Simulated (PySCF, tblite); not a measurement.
# GaBr3: bond homolysis

Aim: compute the bond homolysis of GaBr3 (`[Br][Ga]([Br])[Br]`).

Computed with tblite 0.8.0 and PySCF 2.14.0 and routines of our own; the level stands in each step. Atoms count from 0.

## 1. The system as given

4 atoms, charge 0, multiplicity 1; geometry from: start built from the parent or by distance geometry.

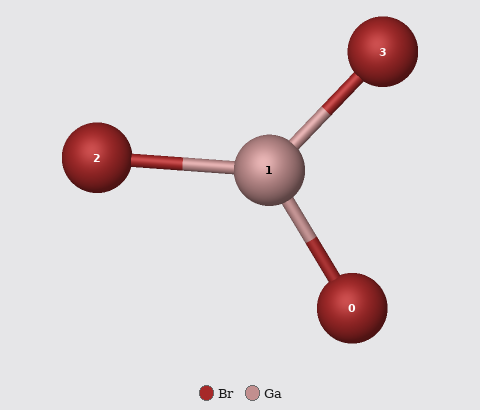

The starting geometry (bromine red, gallium pink); sticks join atoms by distance alone.

## 2. Geometry optimisation with GFN2-xTB

Job settings and geometry (Å):

```
{"job": {"kind": "relax", "xc": "GFN2-xTB", "basis": "xTB"}, "charge": 0, "multiplicity": 1}
Br    -1.158000     2.058000    -0.049300
Ga     0.091500    -0.034200     0.121900
Br     2.692600    -0.193900    -0.050200
Br    -1.605700    -1.820300    -0.068100
```

On the command line:

```bash
$ OMP_NUM_THREADS=1 python redox_run.py task.json out
```

This one command runs all jobs of the session in turn.

The program printed:

```text
step      E/eV     max force
  0    -370.32404    1.718
  1    -370.39906    1.667
  2    -370.83776    0.688
  3    -370.84674    0.839
  4    -370.88369    0.298
  5    -370.88826    0.301
  6    -370.91423    0.418
  7    -370.93156    0.438
  8    -370.95229    0.279
  9    -370.95631    0.192
 10    -370.95758    0.087
 11    -370.95789    0.048
 12    -370.95797    0.049
 13    -370.95817    0.062
 14    -370.95843    0.069
 15    -370.95873    0.053
 16    -370.95885    0.021
 17    -370.95887    0.006
```

Relaxation path:

```
step  energy from step 0 (eV)  largest force (eV/Å)
   0                   0.0000                1.7183
   1                  -0.0750                1.6667
   2                  -0.5137                0.6878
   3                  -0.5227                0.8386
   4                  -0.5596                0.2983
   5                  -0.5642                0.3011
   6                  -0.5902                0.4184
   7                  -0.6075                0.4377
   8                  -0.6282                0.2789
   9                  -0.6323                0.1923
  10                  -0.6335                0.0874
  11                  -0.6338                0.0481
  12                  -0.6339                0.0494
  13                  -0.6341                0.0616
  14                  -0.6344                0.0694
  15                  -0.6347                0.0530
  16                  -0.6348                0.0210
  17                  -0.6348                0.0057
```

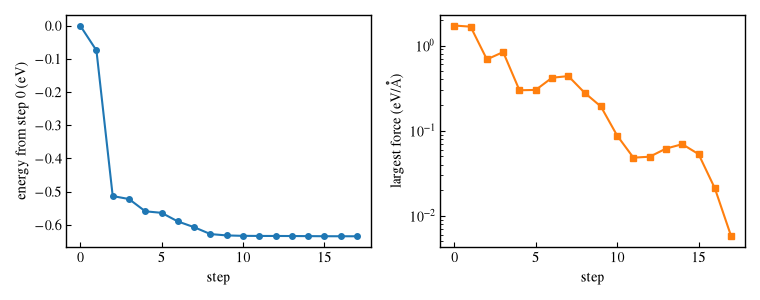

Energy and largest force along the relaxation.

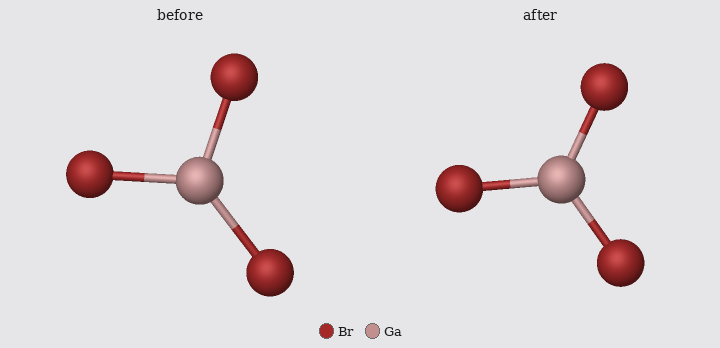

Before and after, at one scale.

Close pairs (by a distance rule), those that changed most:

```
   bond  before (Å)  after (Å)  change (Å)
Ga1–Br2       2.612      2.293      -0.318
Ga1–Br3       2.471      2.294      -0.177
Br0–Ga1       2.443      2.294      -0.149
```

The next job starts from the end point, and lists it.

## 3. Infrared spectrum with GFN2-xTB

Job settings and geometry (Å):

```
{"job": {"kind": "ir", "xc": "GFN2-xTB", "basis": "xTB"}, "charge": 0, "multiplicity": 1}
Br    -0.947207     2.087779    -0.007959
Ga     0.004534     0.000885    -0.009883
Br     2.288208    -0.210862    -0.003526
Br    -1.325067    -1.868257    -0.024340
```

The program printed:

```text
mode    cm-1     km/mol
  1      68.3     13.05
  2      68.5     13.03
  3      88.9     20.94
  4     195.2      0.00
  5     320.3     26.15
  6     320.5     26.16
ZPE 6.350  H(298)-E 26.003  G(298)-E -81.077 kJ/mol  S 359.15 J/(mol K)
```

Which atoms move in the most intense modes:

| cm⁻¹ | km/mol | atoms |
| --- | --- | --- |
| 68 | 13.1 | Br3 40 %, Br2 25 %, Br0 20 %, Ga1 14 % |
| 68 | 13.0 | Br0 37 %, Br2 32 %, Br3 17 %, Ga1 14 % |
| 89 | 20.9 | Ga1 77 % |
| 320 | 26.1 | Ga1 64 %, Br0 24 % |
| 320 | 26.2 | Ga1 64 %, Br3 21 %, Br2 15 % |

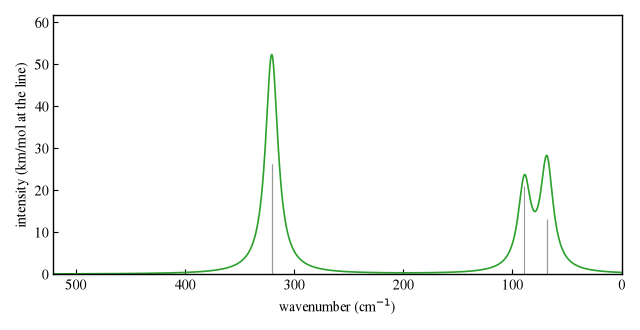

The infrared spectrum from these modes, unscaled. Lines are broadened to a width of 14 cm⁻¹ (Lorentzian).

## 4. Relaxing the molecule at PBE0-D3(BJ)/def2-SVP

Job settings and geometry (Å):

```
{"job": {"xc": "PBE0", "basis": "def2-SVP", "d3": "d3bj", "grid": 1, "kind": "geom"}, "charge": 0, "multiplicity": 1}
Br    -0.947207     2.087779    -0.007959
Ga     0.004534     0.000885    -0.009883
Br     2.288208    -0.210862    -0.003526
Br    -1.325067    -1.868257    -0.024340
```

The program printed:

```text
step   0  E = -9645.17570133  max force = 0.008247
step   1  E = -9645.17537584  max force = 0.003588
step   2  E = -9645.17596284  max force = 0.003355
step   3  E = -9645.17633443  max force = 0.002774
step   4  E = -9645.17642278  max force = 0.001144
step   5  E = -9645.17641017  max force = 0.000474
step   6  E = -9645.17641747  max force = 0.000639
step   7  E = -9645.17640979  max force = 0.000549
step   8  E = -9645.17641423  max force = 0.000557
step   9  E = -9645.17641590  max force = 0.000600
optimisation converged
```

It took 1.9 min on 1 thread of Arm Neoverse V2, shared host; peak memory 0.62 GiB.

Relaxation path: (the energy doesn't fall at every step)

```csv
step,energy from step 0 (eV),largest force component (eV/Å)
0,0.0000,0.4241
1,0.0089,0.1845
2,-0.0071,0.1725
3,-0.0172,0.1426
4,-0.0196,0.0588
5,-0.0193,0.0244
6,-0.0195,0.0329
7,-0.0193,0.0282
8,-0.0194,0.0286
9,-0.0194,0.0309
```

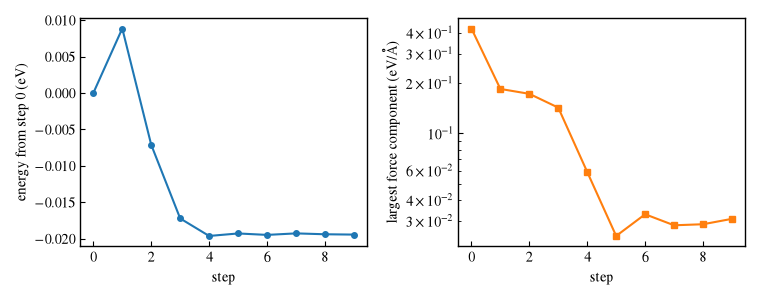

Energy and force, step by step.

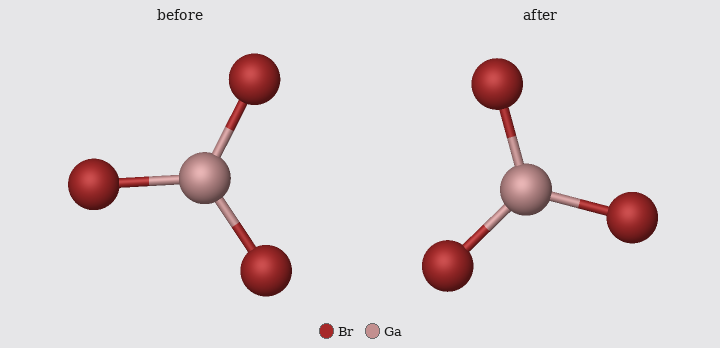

The geometry before (left) and after (right).

Close pairs (by a distance rule), those that changed most:

```csv
bond,before (Å),after (Å),change (Å)
Br0–Ga1,2.294,2.263,-0.030
Ga1–Br2,2.293,2.264,-0.030
Ga1–Br3,2.294,2.267,-0.027
```

The next job starts from the end point, and lists it.

```csv
at the end point,value
point group (found at 0.08 Å tolerance),D3h
"rotational constants (GHz, main isotopes)","0.842, 0.824, 0.416"
dipole moment (D),0.04
```

## 5. Harmonic vibrations (GaBr₃): PBE0-D3(BJ)/def2-SVP

Job settings and geometry (Å):

```
{"job": {"xc": "PBE0", "basis": "def2-SVP", "d3": "d3bj", "grid": 2, "kind": "hessian"}, "charge": 0, "multiplicity": 1}
Br     0.232142    -2.250356     0.007538
Ga     0.012933     0.002269    -0.010277
Br    -2.061300     0.908994    -0.007542
Br     1.836099     1.348581    -0.035549
```

The program printed:

```text
coarse grid: 29416 points
cycle   1  E = -9645.1109047584  dE = -3.308e+00  |g| = 5.918e-01  |ddm| = 2.529e+00
cycle   2  E = -9645.0306125571  dE =  8.029e-02  |g| = 8.794e-01  |ddm| = 1.483e+00
cycle   3  E = -9645.1758864129  dE = -1.453e-01  |g| = 6.042e-02  |ddm| = 9.269e-01
cycle   4  E = -9645.1763573235  dE = -4.709e-04  |g| = 1.431e-02  |ddm| = 5.385e-02
cycle   5  E = -9645.1764107460  dE = -5.342e-05  |g| = 3.810e-03  |ddm| = 2.448e-02
cycle   6  E = -9645.1764158922  dE = -5.146e-06  |g| = 1.813e-04  |ddm| = 5.346e-03
final grid: 52512 points
cycle   7  E = -9645.1763827800  dE = -5.968e-08  |g| = 1.942e-04  |ddm| = 5.618e-04
cycle   8  E = -9645.1763827779  dE =  2.099e-09  |g| = 2.393e-04  |ddm| = 2.660e-04
cycle   9  E = -9645.1763827840  dE = -6.108e-09  |g| = 2.032e-05  |ddm| = 1.588e-04
cycle  10  E = -9645.1763827841  dE = -1.073e-10  |g| = 5.978e-06  |ddm| = 3.066e-05
cycle  11  E = -9645.1763827841  dE =  1.091e-11  |g| = 1.821e-06  |ddm| = 9.599e-06
converged SCF energy = -9645.1763827841

mode    cm-1
  1      82.0
  2      82.5
  3     111.9
  4     231.0
  5     358.0
  6     359.4
ZPE 7.326  H(298)-E 26.346  G(298)-E -79.284 kJ/mol  S 354.28 J/(mol K)
```

Run time: 3.1 min. Hardware: 1 thread of Arm Neoverse V2, shared host; peak memory 2.1 GiB.

Zero-point energy 7.33 kJ/mol (xTB gave 6.35).

## 6. Single point (GaBr₃): M06-2X/def2-TZVP

Geometry: PBE0-D3(BJ)/def2-SVP.

Job settings and geometry (Å):

```
{"job": {"kind": "sp", "xc": "M06-2X", "basis": "def2-TZVP", "grid": 3}, "charge": 0, "multiplicity": 1}
Br     0.232142    -2.250356     0.007538
Ga     0.012933     0.002269    -0.010277
Br    -2.061300     0.908994    -0.007542
Br     1.836099     1.348581    -0.035549
```

The program printed:

```text
coarse grid: 29416 points
cycle   1  E = -9647.5478412101  dE = -3.315e+00  |g| = 6.242e-01  |ddm| = 2.256e+00
cycle   2  E = -9647.5262670698  dE =  2.157e-02  |g| = 7.546e-01  |ddm| = 9.752e-01
cycle   3  E = -9647.6146658397  dE = -8.840e-02  |g| = 7.058e-02  |ddm| = 5.144e-01
cycle   4  E = -9647.6150029789  dE = -3.371e-04  |g| = 1.186e-02  |ddm| = 3.575e-02
cycle   5  E = -9647.6150285835  dE = -2.560e-05  |g| = 3.057e-03  |ddm| = 1.484e-02
cycle   6  E = -9647.6150310971  dE = -2.514e-06  |g| = 7.301e-04  |ddm| = 4.055e-03
final grid: 82176 points
cycle   7  E = -9647.6166473627  dE = -3.831e-06  |g| = 1.252e-03  |ddm| = 1.057e-02
cycle   8  E = -9647.6166473526  dE =  1.012e-08  |g| = 1.506e-03  |ddm| = 1.992e-03
cycle   9  E = -9647.6166476432  dE = -2.906e-07  |g| = 7.833e-05  |ddm| = 8.653e-04
cycle  10  E = -9647.6166476454  dE = -2.179e-09  |g| = 5.773e-05  |ddm| = 1.742e-04
converged SCF energy = -9647.6166476454
```

Wall time 17 s (1 thread of Arm Neoverse V2, shared host); peak memory 0.8 GiB.

## 7. Optimising the geometry with GFN2-xTB

This step treats GaBr₂ radical, labelled `[Br][Ga][Br]` (the label fixes atoms and charge, not where charge and spin sit).

Job settings and geometry (Å):

```
{"job": {"kind": "relax", "xc": "GFN2-xTB", "basis": "xTB"}, "charge": 0, "multiplicity": 2}
Ga     0.029200    -0.003800    -0.015600
Br    -2.072000     0.917600    -0.030600
Br     1.853500     1.341000    -0.032400
```

The program printed:

```text
step      E/eV     max force
  0    -257.47881    1.491
  1    -257.54817    1.043
  2    -257.63723    0.236
  3    -257.64319    0.076
  4    -257.64354    0.033
  5    -257.64358    0.027
  6    -257.64362    0.016
  7    -257.64364    0.013
  8    -257.64365    0.013
  9    -257.64366    0.017
 10    -257.64370    0.023
 11    -257.64375    0.026
 12    -257.64381    0.017
 13    -257.64383    0.006
```

The steps of the relaxation:

| step | energy from step 0 (eV) | largest force (eV/Å) |
| --- | --- | --- |
| 0 | 0.0000 | 1.4907 |
| 1 | -0.0694 | 1.0434 |
| 2 | -0.1584 | 0.2362 |
| 3 | -0.1644 | 0.0756 |
| 4 | -0.1647 | 0.0332 |
| 5 | -0.1648 | 0.0269 |
| 6 | -0.1648 | 0.0163 |
| 7 | -0.1648 | 0.0134 |
| 8 | -0.1648 | 0.0130 |
| 9 | -0.1649 | 0.0175 |
| 10 | -0.1649 | 0.0228 |
| 11 | -0.1649 | 0.0256 |
| 12 | -0.1650 | 0.0172 |
| 13 | -0.1650 | 0.0058 |

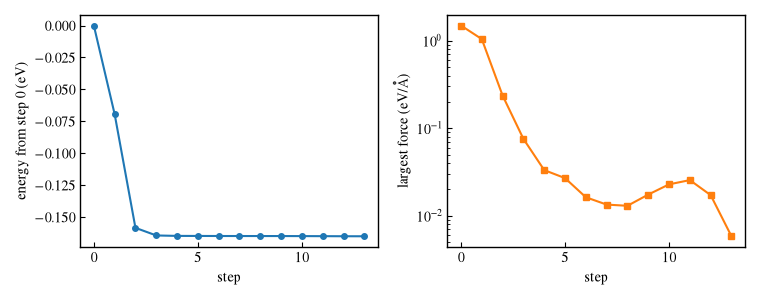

Energy and largest force along the relaxation.

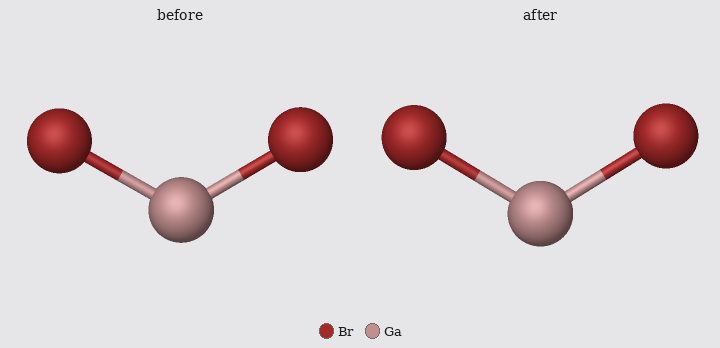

The geometry before (left) and after (right).

Close pairs (by a distance rule), those that changed most:

| bond | before (Å) | after (Å) | change (Å) |
| --- | --- | --- | --- |
| Ga0–Br2 | 2.266 | 2.416 | +0.149 |
| Ga0–Br1 | 2.294 | 2.417 | +0.122 |

The end geometry stands in the next job.

[end of part 1 of 2]
